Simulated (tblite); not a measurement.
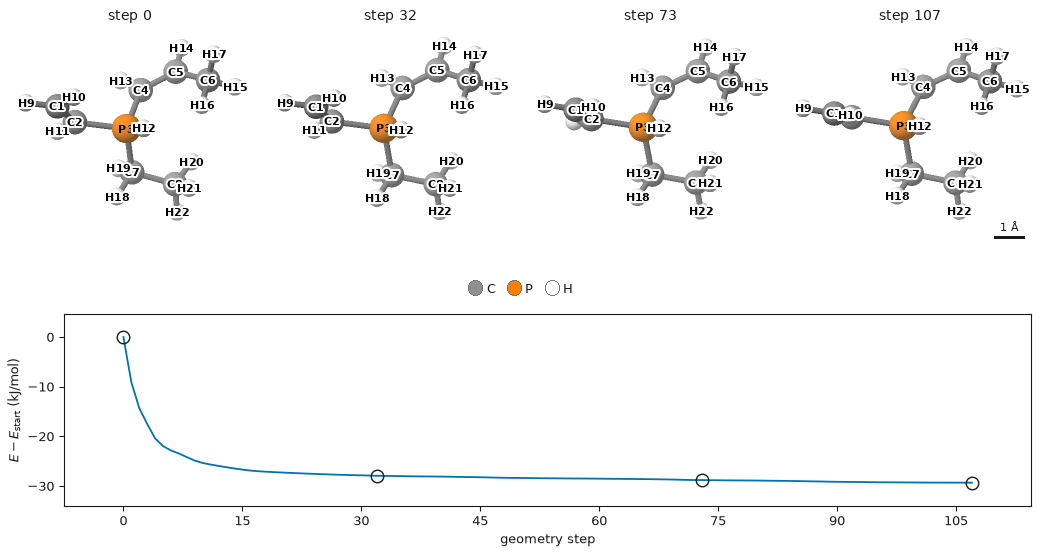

Frames of a relaxation of C$_{7}$H$_{14}$P (charge +1), marked on the history of the run. Style: ball-and-stick. Shown at a tilt.

Method: tblite 0.8.0, GFN2-xTB geometry optimisation, gas phase. 

> What happens along the run?

The largest move after the best rigid fit is that of H10, 0.65 Å. Largest moves by element: H 0.65 Å, C 0.28 Å, P 0.21 Å. Near-neighbour distances that change, for instance: P3–C4 1.744 → 1.787 Å, P3–H12 1.406 → 1.378 Å, C2–P3 1.767 → 1.791 Å, P3–C7 1.800 → 1.824 Å. Bond angles that change, for instance: C7–P3–H12 117.5° → 108.2°, C4–P3–C7 105.0° → 111.6°, C2–P3–C7 103.2° → 109.6°. Among other motions, groups turn about C2–P3 by about 25°. After 107 geometry steps the energy has fallen by 29.3 kJ/mol. From step 0 to 32: H12 moves most (0.20 Å), energy −27.9 kJ/mol. From step 32 to 73: H10 moves most (0.32 Å), energy −0.86 kJ/mol. From step 73 to 107: H10 moves most (0.29 Å), energy −0.53 kJ/mol.

| step | E − E(0), kJ/mol |
| --- | --- |
| 0 | 0.00 |
| 1 | -9.10 |
| 2 | -14.32 |
| 3 | -17.50 |
| 4 | -20.42 |
| 5 | -21.96 |
| 6 | -22.84 |
| 7 | -23.45 |
| 8 | -24.18 |
| 9 | -24.89 |
| 10 | -25.35 |
| 15 | -26.69 |
| 20 | -27.28 |
| 25 | -27.61 |
| 30 | -27.84 |
| 36 | -28.03 |
| 41 | -28.12 |
| 46 | -28.27 |
| 51 | -28.39 |
| 56 | -28.47 |
| 61 | -28.53 |
| 66 | -28.61 |
| 71 | -28.77 |
| 76 | -28.85 |
| 81 | -28.92 |
| 87 | -29.06 |
| 92 | -29.18 |
| 97 | -29.26 |
| 102 | -29.31 |
| 107 | -29.32 |
